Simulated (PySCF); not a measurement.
# EPR calculation, with input and output: C5H6GeN

- system: C5H6GeN, multiplicity 2
- method: UKS B3LYP, def2-TZVP-core on Ge, pcH-1 on C H N, non-relativistic, mean-field spin-orbit, GIAO (PySCF 2.14.0)

It belongs to a series of runs on one base structure; here: H removed from Ge.

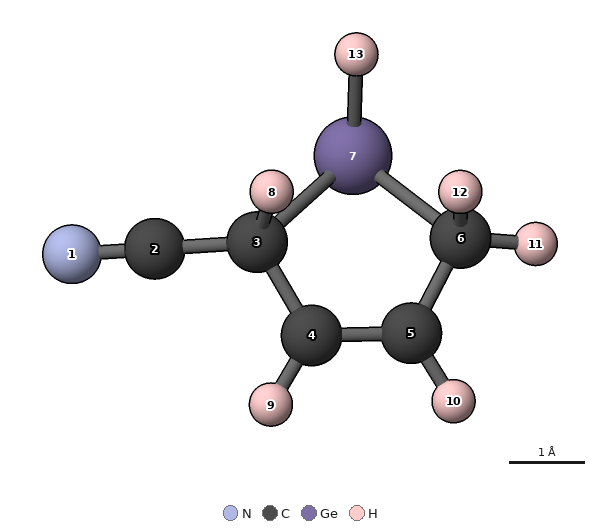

Fig. 1: The input geometry (ball-and-stick view, seen at a tilt; atoms are numbered from 1 in the order of the input). Sticks mark near contacts.

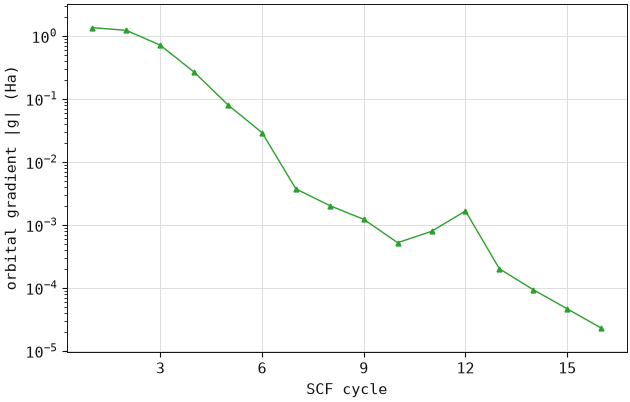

Fig. 2: Convergence of the self-consistent field: orbital gradient |g| against the SCF cycle. All cycles printed in the log are drawn one after another.

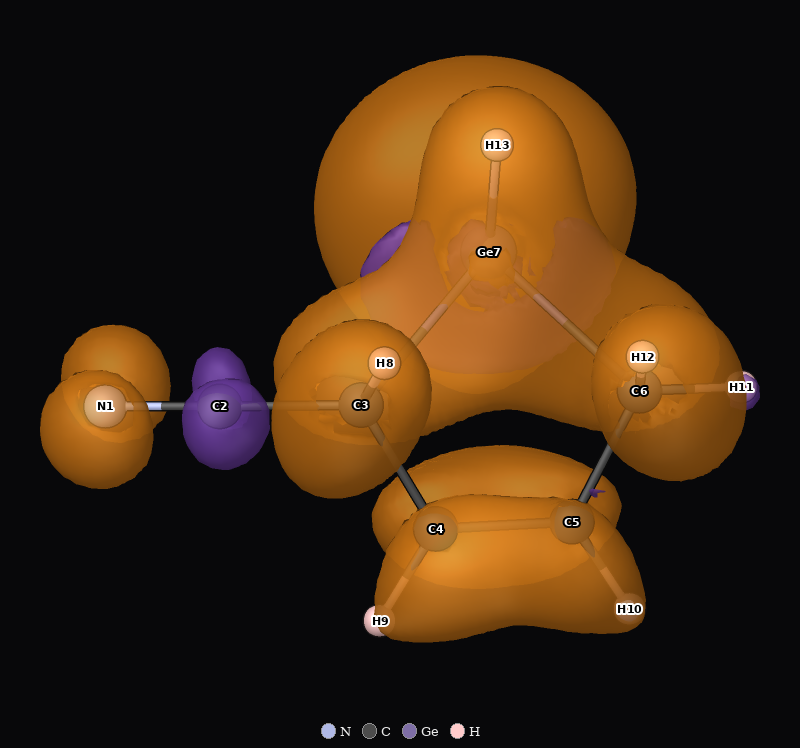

Fig. 3: Isosurfaces of the spin density at +0.006 (orange) and −0.006 e/Å³ (purple), seen at a tilt. The unpaired spin (1 electron) lies mostly on Ge7 (about 0.5), C6 (about 0.1) and C3 (about 0.1), in electrons by Hirshfeld's partition.

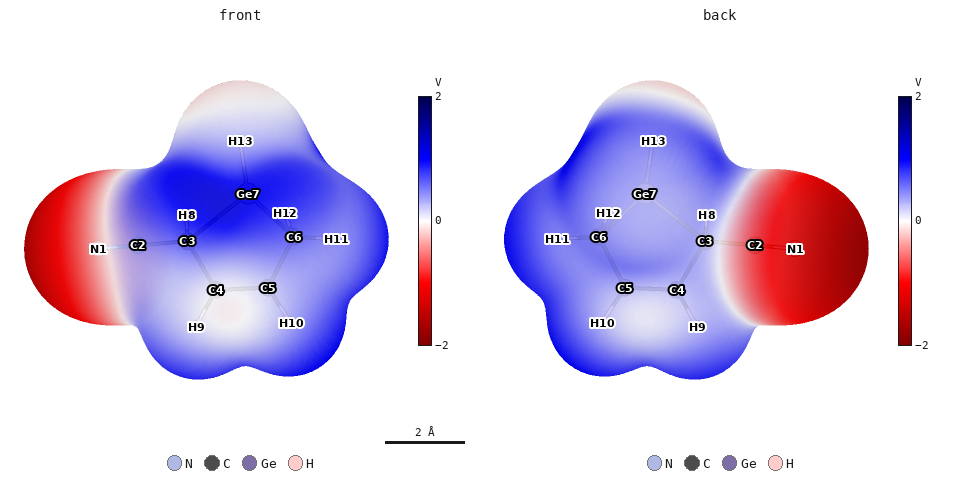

Fig. 4: The molecular electrostatic potential painted on the density surface at 0.001 e/bohr³, seen at a tilt and from behind; the colour scale runs from red (negative) to blue (positive).

The input and output of the run follow.

Input:
```
{"job": {"kind": "epr", "basis": "pcH-1"}, "charge": 0, "multiplicity": 2}
N      3.548705     0.285844    -0.380116
C      2.403301     0.340166    -0.318887
C      0.997712     0.375731    -0.208893
C      0.262870    -0.649500    -0.940318
C     -1.014284    -0.904553    -0.588417
C     -1.606795    -0.156259     0.510964
Ge     0.064499     0.215069     1.754225
H      0.611716     1.391761    -0.333825
H      0.782108    -1.247898    -1.675444
H     -1.558581    -1.721376    -1.041386
H     -2.498632    -0.616618     0.924566
H     -1.814330     0.886990     0.263383
H     -0.182678     1.801128     2.016421
```

The first line tells a small driver script what to run in PySCF; the rest is the geometry in Å.

Launched with:
```bash
OMP_NUM_THREADS=1 python <driver script> task.json out
```

The program's output:
```
UKS, coarse grid
  cycle   1  E = -2325.74271136  |g| = 1.36e+00
  cycle   2  E = -2325.38886891  |g| = 1.23e+00
  cycle   3  E = -2325.66669603  |g| = 7.15e-01
  cycle   4  E = -2325.85937003  |g| = 2.67e-01
  cycle   5  E = -2325.88239767  |g| = 8.03e-02
  cycle   6  E = -2325.88547062  |g| = 2.93e-02
  cycle   7  E = -2325.88596502  |g| = 3.74e-03
  cycle   8  E = -2325.88597215  |g| = 2.03e-03
  cycle   9  E = -2325.88597377  |g| = 1.23e-03
  cycle  10  E = -2325.88597677  |g| = 5.24e-04
UKS, final grid
  cycle   1  E = -2325.88596753  |g| = 7.93e-04
  cycle   2  E = -2325.88596644  |g| = 1.67e-03
  cycle   3  E = -2325.88596788  |g| = 2.02e-04
  cycle   4  E = -2325.88596790  |g| = 9.40e-05
  cycle   5  E = -2325.88596791  |g| = 4.67e-05
  cycle   6  E = -2325.88596791  |g| = 2.32e-05
E = -2325.88596791 Eh   <S^2> = 0.7533 (exact 0.7500)
g shifts (ppm)      1          2          3
  rmc          -153       -153       -153
  gc            -14          9          5
  oz_so      -22323      10096      14180
  total      -22432       9999      14045
hyperfine (MHz)  atom isotope    a_iso     a_fc   dipolar eigenvalues
    0   14N       0.77       0.77     -1.68     -1.45      3.13
    1   13C      -7.25      -7.25     -2.50     -0.48      2.98
    2   13C      23.16      22.92    -13.92    -12.97     26.89
    3   13C       1.38       1.37     -5.82     -5.60     11.42
    4   13C       1.66       1.66     -5.27     -4.83     10.10
    5   13C      28.06      27.77    -14.10    -12.76     26.86
    6  73Ge    -109.90    -112.43    -51.95     25.37     26.58
    7    1H      51.40      51.51     -7.95      0.78      7.18
    8    1H       2.09       2.09     -3.54     -1.18      4.71
    9    1H       3.76       3.77     -3.27     -1.23      4.50
   10    1H      -6.43      -6.47     -6.92     -2.60      9.53
   11    1H      76.97      77.05     -7.70     -0.14      7.84
   12    1H      68.18      68.14     -5.27     -1.11      6.38
```

Results in brief:

```tsv
quantity	value
outcome	converged
total energy	−2325.885968 hartree
⟨S²⟩	0.753
isotropic g	2.0029
hardware	1 CPU thread, shared host
wall time	2.1 min
peak memory	1.2 GiB
```

Hardware used: one thread of AMD EPYC 7B13. The machine was shared with other jobs.
